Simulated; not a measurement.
## Geometry relaxation of BH₂Cl (charge +1)

BH₂Cl, charge +1, multiplicity 2, computed with B3LYP/6-31G*, UKS.

The geometry was optimised with B3LYP/6-31G*. Figures and captions count atoms from 1; the log counts them from 0 in places.

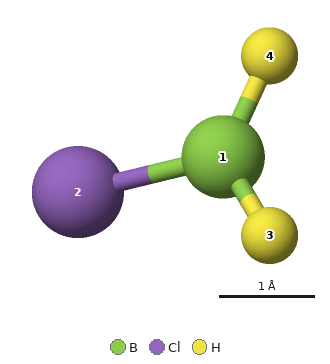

**Figure 1.** The starting structure (ball-and-stick view, seen at an oblique angle; atoms are numbered from 1 in the order of the input).

Input:
```yaml
crystal:
  periodic: [false, false, false]
  atoms:
    - {symbol: B, position_ang: [-0.121320, 0.022972, -0.077748]}
    - {symbol: Cl, position_ang: [1.376273, -0.398474, 0.727244]}
    - {symbol: H, position_ang: [-1.109372, -0.558335, 0.238431]}
    - {symbol: H, position_ang: [-0.090082, 0.873537, -0.908228]}
basis:
  gaussian: {orbitals: "6-31G*"}
total_charge: 1
magnetization: {spin_polarized: true, initial_magnetization: 1}
hamiltonian: {xc: {name: B3LYP}}
relax: {}
```

Hardware: 1 thread of Intel Xeon (Granite Rapids), 16 GiB of memory available, shared host.

Launched with:
```bash
dft run run.yaml --threads 1 --pin off --max-ram 3480MiB --events-out events.jsonl --progress --plain --runs-dir runs
```

The program's output:
```
The last accepted step is kept in runs//last_step.txt (removed where the run ends without a failure and the disk answers)
Functional definition: B3LYP
  name "B3LYP"
  parameter a0 = 0.2
  parameter ax = 0.72
  parameter ac = 0.81
  exchange = (1 - a0 - ax)*slater_x + ax*b88_x + a0*exact_x
  correlation = (1 - ac)*vwn_rpa_c + ac*lyp_c
419 factors; integrals over basis functions are off by at most 5.3e-4 eV
mean field evaluation 1: about -13219.6209 eV, gradient 1.3e1 eV
mean field evaluation 2: about -13219.5219 eV, gradient 1.4e1 eV
mean field evaluation 4: about -13220.7165 eV, gradient 1.0e0 eV
mean field evaluation 8: about -13220.7320 eV, gradient 1.5e-2 eV
mean field evaluation 16: about -13220.5858 eV, gradient 1.5e0 eV
mean field -13220.73202301 eV, -485.8529405115 hartree, gradient 7.6e-5 eV, S^2 0.753945; 1 other end points of the search recorded, 0 dependent functions left out
the calculation of the forces begins
reference -13220.73217337 eV, -485.8529460371 hartree; 12, 11 occupied and 26, 27 virtual orbitals, 419 factors
relax step   1: F+E_penalty+E_count = -13220.73202301 eV  Δ(F+E_penalty+E_count) = +0.000e0 eV  max|allowed force component| = 1.645e0 eV/Å  Δτ_max = 0.0000 Å  (34 SCF iters, accepted)
these checks for a lower state are left out or cut short: starts, cluster_reference, orbital_swaps, neighbouring_geometries, increment
419 factors; integrals over basis functions are off by at most 5.7e-4 eV
mean field -13220.77441971 eV, -485.8544985615 hartree, gradient 2.1e-5 eV, S^2 0.754243; 0 other end points of the search recorded, 0 dependent functions left out
the calculation of the forces begins
reference -13220.77457004 eV, -485.8545040861 hartree; 12, 11 occupied and 26, 27 virtual orbitals, 419 factors
relax step   2: F+E_penalty+E_count = -13220.77441971 eV  Δ(F+E_penalty+E_count) = -4.240e-2 eV  max|allowed force component| = 1.158e0 eV/Å  Δτ_max = 0.0158 Å  (32 SCF iters, accepted)
these checks for a lower state are left out or cut short: starts, cluster_reference, orbital_swaps, neighbouring_geometries, increment
419 factors; integrals over basis functions are off by at most 6.2e-4 eV
mean field evaluation 32: about -13220.8134 eV, gradient 1.5e-5 eV
mean field -13220.81341250 eV, -485.8559315203 hartree, gradient 1.5e-5 eV, S^2 0.754983; 0 other end points of the search recorded, 0 dependent functions left out
the calculation of the forces begins
reference -13220.81356290 eV, -485.8559370473 hartree; 12, 11 occupied and 26, 27 virtual orbitals, 419 factors
relax step   3: F+E_penalty+E_count = -13220.81341250 eV  Δ(F+E_penalty+E_count) = -3.899e-2 eV  max|allowed force component| = 5.052e-1 eV/Å  Δτ_max = 0.0517 Å  (31 SCF iters, accepted)
these checks for a lower state are left out or cut short: starts, cluster_reference, orbital_swaps, neighbouring_geometries, increment
419 factors; integrals over basis functions are off by at most 6.1e-4 eV
mean field -13220.82362178 eV, -485.8563067044 hartree, gradient 1.6e-5 eV, S^2 0.754961; 0 other end points of the search recorded, 0 dependent functions left out
the calculation of the forces begins
reference -13220.82377264 eV, -485.8563122484 hartree; 12, 11 occupied and 26, 27 virtual orbitals, 419 factors
relax step   4: F+E_penalty+E_count = -13220.82362178 eV  Δ(F+E_penalty+E_count) = -1.021e-2 eV  max|allowed force component| = 2.185e-1 eV/Å  Δτ_max = 0.0207 Å  (33 SCF iters, accepted)
these checks for a lower state are left out or cut short: starts, cluster_reference, orbital_swaps, neighbouring_geometries, increment
419 factors; integrals over basis functions are off by at most 6.2e-4 eV
mean field -13220.82784176 eV, -485.8564617856 hartree, gradient 1.8e-5 eV, S^2 0.755059; 0 other end points of the search recorded, 0 dependent functions left out
the calculation of the forces begins
reference -13220.82799336 eV, -485.8564673567 hartree; 12, 11 occupied and 26, 27 virtual orbitals, 419 factors
relax step   5: F+E_penalty+E_count = -13220.82784176 eV  Δ(F+E_penalty+E_count) = -4.220e-3 eV  max|allowed force component| = 1.958e-2 eV/Å  Δτ_max = 0.0298 Å  (31 SCF iters, accepted)
these checks for a lower state are left out or cut short: starts, cluster_reference, orbital_swaps, neighbouring_geometries, increment
419 factors; integrals over basis functions are off by at most 6.1e-4 eV
mean field -13220.82785347 eV, -485.8564622159 hartree, gradient 3.6e-5 eV, S^2 0.755048; 0 other end points of the search recorded, 0 dependent functions left out
the calculation of the forces begins
reference -13220.82800505 eV, -485.8564677864 hartree; 12, 11 occupied and 26, 27 virtual orbitals, 419 factors
relax step   6: F+E_penalty+E_count = -13220.82785347 eV  Δ(F+E_penalty+E_count) = -1.171e-5 eV  max|allowed force component| = 1.394e-3 eV/Å  Δτ_max = 0.0008 Å  (21 SCF iters, accepted)
419 factors; integrals over basis functions are off by at most 6.1e-4 eV
mean field evaluation 64: about -13220.8279 eV, gradient 3.4e-3 eV
```

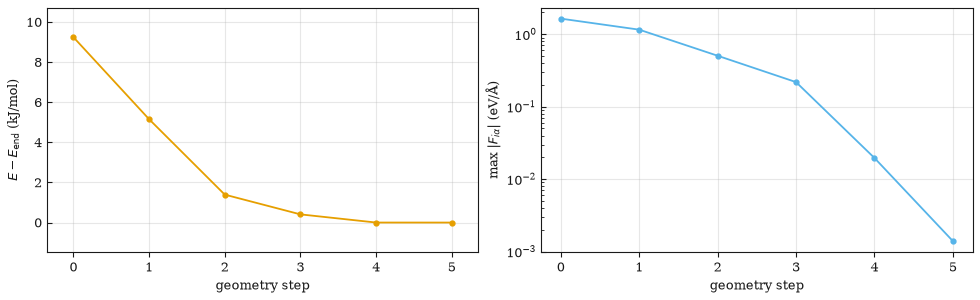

**Figure 2.** Progress of the relaxation, step by step (the first geometry is step 0 here and step 1 in the log).

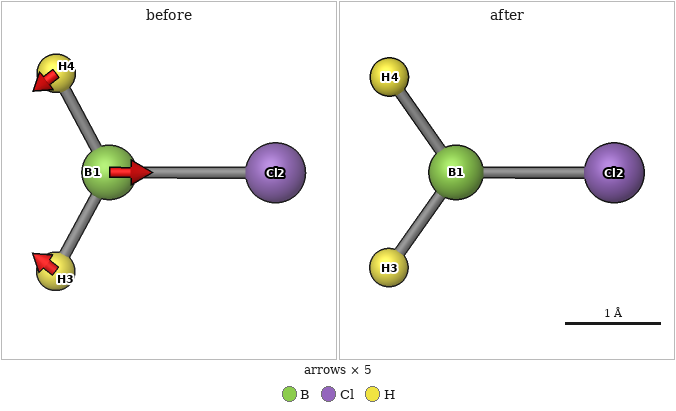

**Figure 3.** Before (left) and after (right) the relaxation, at one scale (ball-and-stick view, seen at a tilt). The red arrows give the displacements, magnified 5 times. The atom that moves furthest after the best rigid fit is B1 (0.094 Å). Largest moves by element: B 0.094 Å, H 0.064 Å, Cl 0.008 Å. Distances before and after: B1–Cl2 1.752 → 1.665 Å, B1–H3 1.189 → 1.231 Å. Among the angles that change: H3–B1–H4 123.9° → 110.2°, Cl2–B1–H3 118.1° → 124.9°. The energy falls by 9.25 kJ/mol in 5 geometry steps. The largest force component goes from 1.6 to 0.0014 eV/Å. (Atoms are counted from 1 in the order of the input.)

```
mean field -13220.82785347 eV, -485.8564622159 hartree, gradient 3.6e-5 eV, S^2 0.755048; 1 other end points of the search recorded, 0 dependent functions left out
the calculation of the forces begins
reference -13220.82800505 eV, -485.8564677864 hartree; 12, 11 occupied and 26, 27 virtual orbitals, 419 factors
Total energy: -13220.82800505 eV, -485.8564677864 hartree
Atom 0 at    -0.040950     0.000345    -0.034555 Å, force    -0.000635     0.000243    -0.000260 eV/Å
Atom 1 at     1.382765    -0.400295     0.730733 Å, force    -0.000723     0.000185    -0.000413 eV/Å
Atom 2 at    -1.133556    -0.519069     0.193434 Å, force     0.001394     0.000790    -0.000468 eV/Å
Atom 3 at    -0.152760     0.858719    -0.909913 Å, force    -0.000035    -0.001218     0.001141 eV/Å
Dipole moment:    -0.516612     0.145377    -0.277694 e Å
```

Trajectory as extended XYZ (Å, eV, eV/Å), 6 frames, from step=1 to step=6:
```
4
Properties=species:S:1:pos:R:3:forces:R:3 step=1 energy=-13220.73202
B    -0.1213    0.0230   -0.0777    1.6447  -0.4628   0.8840
Cl    1.3763   -0.3985    0.7272   -1.0056   0.2830  -0.5405
H    -1.1094   -0.5583    0.2384   -0.5656  -0.2557   0.1050
H    -0.0901    0.8735   -0.9082   -0.0735   0.4355  -0.4485
4
Properties=species:S:1:pos:R:3:forces:R:3 step=2 energy=-13220.77442
B    -0.1078    0.0192   -0.0705    1.1579  -0.3259   0.6224
Cl    1.3704   -0.3968    0.7241   -0.7638   0.2149  -0.4105
H    -1.1180   -0.5640    0.2418   -0.2730  -0.0512  -0.0205
H    -0.0891    0.8814   -0.9157   -0.1212   0.1621  -0.1913
4
Properties=species:S:1:pos:R:3:forces:R:3 step=3 energy=-13220.81341
B    -0.0636    0.0067   -0.0467   -0.3315   0.0933  -0.1782
Cl    1.3514   -0.3915    0.7139    0.5052  -0.1422   0.2716
H    -1.1254   -0.5531    0.2291   -0.0140   0.1268  -0.1287
H    -0.1070    0.8775   -0.9166   -0.1597  -0.0779   0.0353
4
Properties=species:S:1:pos:R:3:forces:R:3 step=4 energy=-13220.82362
B    -0.0566    0.0047   -0.0429   -0.0817   0.0230  -0.0439
Cl    1.3651   -0.3953    0.7213    0.2185  -0.0615   0.1175
H    -1.1276   -0.5387    0.2144   -0.0475   0.0487  -0.0604
H    -0.1255    0.8690   -0.9130   -0.0894  -0.0102  -0.0132
4
Properties=species:S:1:pos:R:3:forces:R:3 step=5 energy=-13220.82784
B    -0.0403    0.0002   -0.0342   -0.0196   0.0055  -0.0105
Cl    1.3830   -0.4004    0.7309    0.0066  -0.0018   0.0035
H    -1.1340   -0.5189    0.1931    0.0116   0.0053  -0.0022
H    -0.1533    0.8588   -0.9101    0.0015  -0.0089   0.0092
4
Properties=species:S:1:pos:R:3:forces:R:3 step=6 energy=-13220.82785
B    -0.0410    0.0003   -0.0346   -0.0006   0.0002  -0.0003
Cl    1.3828   -0.4003    0.7307   -0.0007   0.0002  -0.0004
H    -1.1336   -0.5191    0.1934    0.0014   0.0008  -0.0005
H    -0.1528    0.8587   -0.9099    0.0000  -0.0012   0.0011
```

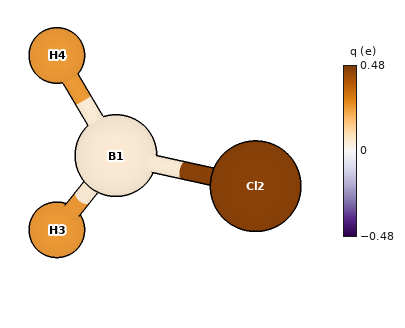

**Figure 4.** Mulliken charges, as the colour of each atom (ball-and-stick view, seen at a tilt; atoms are numbered from 1 in the order of the input; Mulliken charges depend strongly on the basis). By element: B +0.05, Cl +0.46 and H +0.25 e.

Key numbers:

- outcome: converged
- total energy: −485.856468 hartree
- basis functions: 38
- largest force: 0.002 eV/Å
- ⟨S²⟩: 0.755
- SCF solution under orbital rotations: stable
- wall time: 4.5 s
- peak memory: 0.13 GiB
